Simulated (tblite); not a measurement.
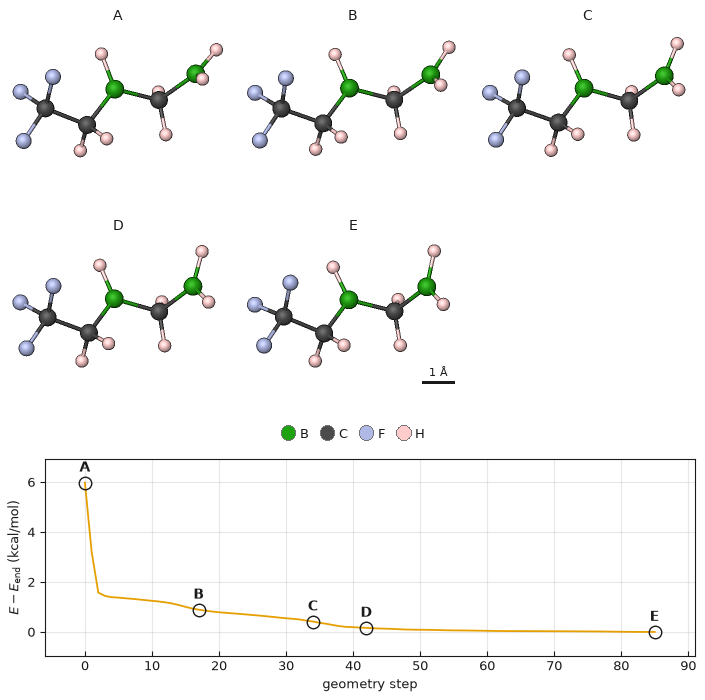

Frames of a relaxation of C3H7B2F3, marked on the history of the run. The picture is a ball-and-stick view, seen at a tilt.

Computed with GFN2-xTB geometry optimisation, gas phase (tblite 0.8.0). 

Question: Describe the path.

Answer: The energy falls by 5.98 kcal/mol in 85 geometry steps. The largest move after the best rigid fit is that of an H atom, 0.82 Å. Largest moves by element: H 0.82 Å, F 0.30 Å, B 0.21 Å, C 0.12 Å. Some distances before and after: C–F 1.387 → 1.343 Å, C–H 1.119 → 1.092 Å, B–C 1.598 → 1.574 Å, B–H 1.185 → 1.169 Å. Among the angles between lasting bonds that change: B–C–H 107.9° → 111.4°, F–C–F 109.1° → 105.8°, B–C–B 109.9° → 107.0°. Among other motions, groups turn about B–C by about 35°. Cost: 0.79 s on 1 thread of Arm Neoverse N1, with other jobs on the host. From step 0 to 17: an H atom moves most (0.22 Å), energy −5.09 kcal/mol. From step 17 to 34: an H atom moves most (0.30 Å), energy −0.47 kcal/mol. From step 34 to 42: an H atom moves most (0.22 Å), energy −0.25 kcal/mol. From step 42 to 85: F and H atoms move most (0.18 Å), energy −0.16 kcal/mol.
